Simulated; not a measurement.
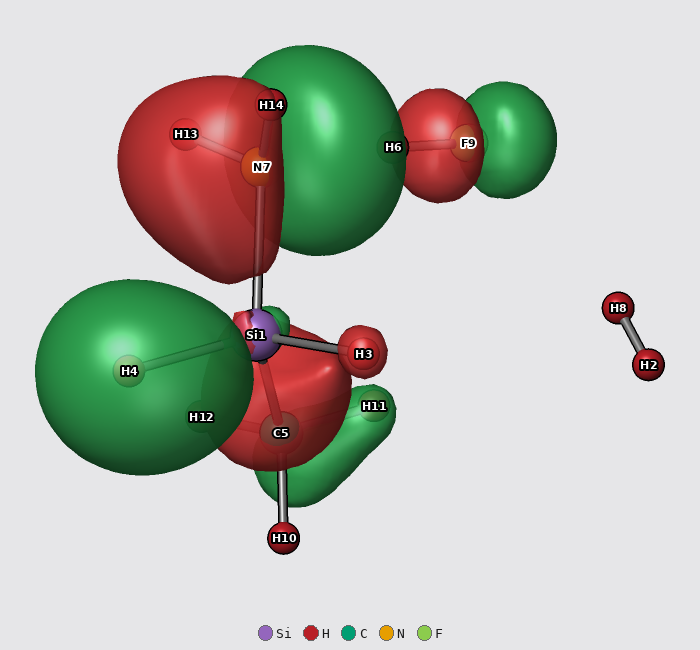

Figure 1: CH₇NSi···H₂···HF. The HOMO at ±0.1 Å⁻³ᐟ² (green and red are the two phases), seen at a tilt.

The product side of a reaction path; geometry: PBE0-D4/def2-TZVP.

All numbers below come from RKS PBE0-D4/def2-TZVPP.

```xyz
14

Si   -1.0955    0.0407   -0.5248
H     2.1418   -2.3704   -0.4362
H    -0.9928   -1.4167   -0.7841
H    -2.3915    0.5276   -1.0793
C     0.3210    0.9997   -1.2443
H     0.5271   -0.0890    1.6714
N    -1.0405    0.2015    1.2300
H     2.0874   -1.9292    0.1655
F     1.4596   -0.2363    1.8625
H     0.3516    0.8824   -2.3302
H     1.2662    0.6480   -0.8258
H     0.2243    2.0665   -1.0266
H    -1.2358    1.1297    1.5859
H    -1.6229   -0.4545    1.7357
```

Q: What is the character of this orbital?

A: By Hirshfeld shares it lies mainly on N7 (about 45 %), H4 (about 15 %), Si1 (about 15 %) and F9 (about 10 %). Its energy is −8.46 eV.

Timing: the PBE0-D4/def2-TZVPP run behind this (14 atoms in its input) took 1.8 s of wall time on 8 threads of Arm Neoverse V2. The command was `dft run in.yaml --threads 8 --pin off --events-out ev --progress --plain --max-ram 19148MiB`. The host was shared with other jobs. The program was a development build.
